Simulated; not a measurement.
Single-point calculation, with input and output: C8H24Sn3

System: C8H24Sn3.
Method: RKS LC-wPBE/def2-TZVPPP.

The geometry comes from this level: PBE-D4/def2-SVP.

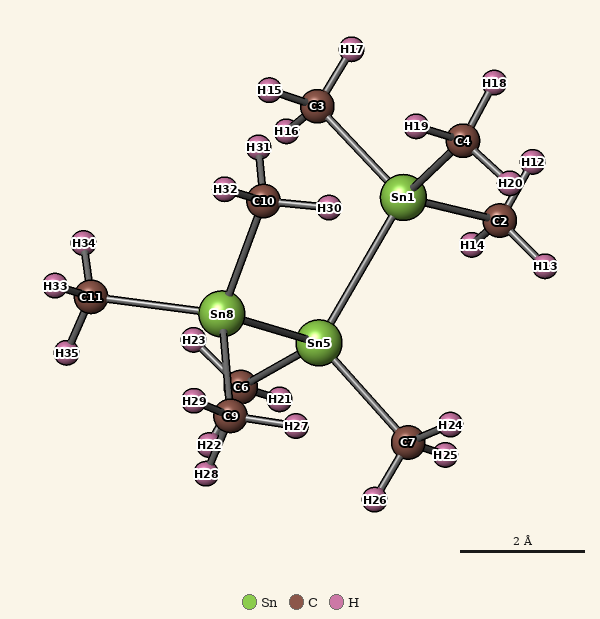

*The input geometry (ball-and-stick view, seen at a tilt; atoms are numbered from 1 in the order of the input). Sticks mark near contacts.*

**The input**
```yaml
crystal:
  periodic: [false, false, false]
  atoms:
    - {symbol: Sn, position_ang: [-0.347680, 0.146571, -2.312569]}
    - {symbol: C, position_ang: [0.738423, -0.397340, -4.133164]}
    - {symbol: C, position_ang: [-2.382474, -0.634827, -2.486129]}
    - {symbol: C, position_ang: [-0.488707, 2.327841, -2.254242]}
    - {symbol: Sn, position_ang: [0.897215, -0.824308, 0.016179]}
    - {symbol: C, position_ang: [0.708787, -3.007337, 0.133979]}
    - {symbol: C, position_ang: [3.050125, -0.404432, -0.053548]}
    - {symbol: Sn, position_ang: [-0.232605, 0.372792, 2.300753]}
    - {symbol: C, position_ang: [1.291708, 0.947017, 3.760916]}
    - {symbol: C, position_ang: [-1.325214, 2.181998, 1.735156]}
    - {symbol: C, position_ang: [-1.650370, -0.960592, 3.297146]}
    - {symbol: H, position_ang: [0.229780, 0.044049, -5.013385]}
    - {symbol: H, position_ang: [1.776321, -0.013573, -4.088184]}
    - {symbol: H, position_ang: [0.767996, -1.498153, -4.248320]}
    - {symbol: H, position_ang: [-2.984879, -0.332803, -1.607140]}
    - {symbol: H, position_ang: [-2.367161, -1.740230, -2.546267]}
    - {symbol: H, position_ang: [-2.858535, -0.232021, -3.402165]}
    - {symbol: H, position_ang: [-1.009512, 2.689726, -3.163418]}
    - {symbol: H, position_ang: [-1.056749, 2.649666, -1.359934]}
    - {symbol: H, position_ang: [0.522744, 2.777766, -2.217843]}
    - {symbol: H, position_ang: [1.171327, -3.472391, -0.758381]}
    - {symbol: H, position_ang: [1.223617, -3.377653, 1.041931]}
    - {symbol: H, position_ang: [-0.358266, -3.297582, 0.181048]}
    - {symbol: H, position_ang: [3.228363, 0.686047, -0.118469]}
    - {symbol: H, position_ang: [3.498482, -0.896910, -0.938437]}
    - {symbol: H, position_ang: [3.534966, -0.794638, 0.862532]}
    - {symbol: H, position_ang: [2.023924, 1.636519, 3.297997]}
    - {symbol: H, position_ang: [1.828124, 0.050615, 4.127773]}
    - {symbol: H, position_ang: [0.811174, 1.455820, 4.620000]}
    - {symbol: H, position_ang: [-0.639821, 2.912294, 1.262902]}
    - {symbol: H, position_ang: [-2.128592, 1.930145, 1.015242]}
    - {symbol: H, position_ang: [-1.780797, 2.645134, 2.633126]}
    - {symbol: H, position_ang: [-2.072215, -0.454732, 4.188218]}
    - {symbol: H, position_ang: [-2.477050, -1.223850, 2.609007]}
    - {symbol: H, position_ang: [-1.142429, -1.890618, 3.617681]}
basis:
  gaussian: {orbitals: def2-TZVPPP, final_grid: {core_spheres: 20, valence_spheres: 16, degree: 47}}
hamiltonian: {xc: {name: LC-wPBE}}
scf: {omitted_lower_state_checks: [starts]}
output: {forces: true}
```

Command:
```bash
dft run in.yaml --threads 4 --pin off --events-out ev --progress --plain --max-ram 6963MiB
```

**Log**
```
Error: [file] can't be read: No such file or directory (os error 2)
```

**What the run reported**

```csv
quantity,value
outcome,refused by the program
hardware,"4 threads of Arm Neoverse V2, 23 GiB of memory available, shared host"
```

**What went wrong**

This input holds a deliberate fault: basis. The program refused the input: “[file] can't be read: No such file or directory (os error 2)”

The run behind this (35 atoms in its input) lasted 0.05 s of wall time on 4 threads of Arm Neoverse V2. The machine was shared, so the time is rough. The program was a development build.
